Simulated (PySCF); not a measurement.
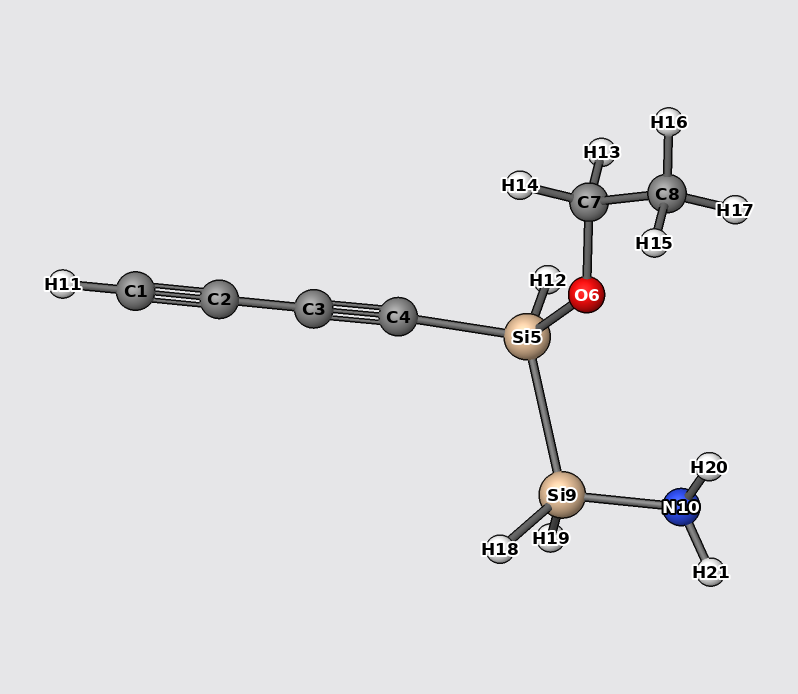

The questions are on IAO charges. Computed geometry: GFN2-xTB optimisation. No frequency run is at hand to confirm it as a minimum. Properties computed with PBE0/pcSseg-1, gas phase (PySCF 2.14.0).

### Which atom carries the highest charge (most positive or least negative)?

Si5 (0.86 e).

### And the lowest?

N10 (−0.84 e).

List the IAO charges.

```csv
atom,value (e)
C1,−0.19
C2,−0.03
C3,−0.02
C4,−0.33
Si5,0.86
O6,−0.64
C7,−0.04
C8,−0.42
Si9,0.62
N10,−0.84
H11,0.21
H12,−0.13
H13,0.12
H14,0.13
H15,0.15
H16,0.15
H17,0.15
H18,−0.15
H19,−0.13
H20,0.26
H21,0.26
```

The geometry is semi-empirical. Around Si such bond lengths and angles can be off by a tenth of an ångström or more and by several degrees, and values that hang on the shape move with them.

The PBE0/pcSseg-1 NMR shielding run behind this (21 atoms in its input) took 2.1 min on one thread of Arm Neoverse N1, with a peak memory of 1.1 GiB. The host was shared with other jobs.
